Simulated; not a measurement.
# States layer by layer in three layers of silicene

The density of states of three layers of silicene, projected onto the atoms of each layer (PBE-D4, 12 × 12 k-points in the plane). Symbols along the top name the layers, the dashed line is the Fermi level. The brightest or darkest 1 % of values share one colour.

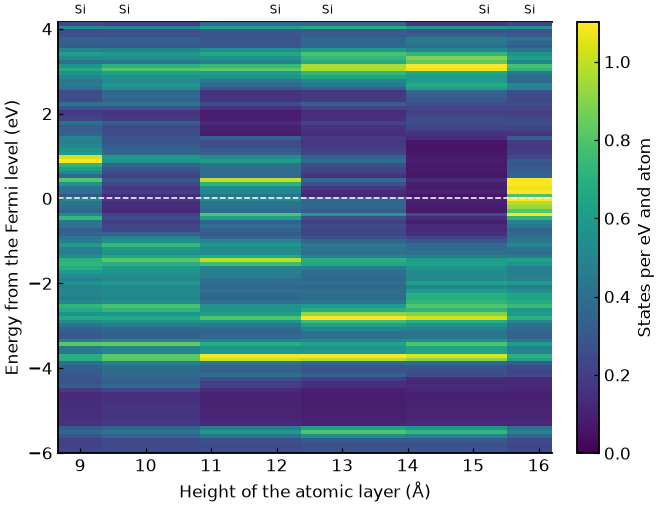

Within 1 eV of the Fermi level the lowest layer holds 0.54 states per eV and atom, the topmost 0.68 and the middle one 0.28. Only some of the empty bands were computed, so the map stops below the last of them and may lack states near its top.

Measured cost: 80 s on 2 threads of Arm Neoverse N1, shared host (SCF, bands and DOS, PBE-D4, Si, 6 atoms, k-mesh 12×12×1, cutoff 420 eV).
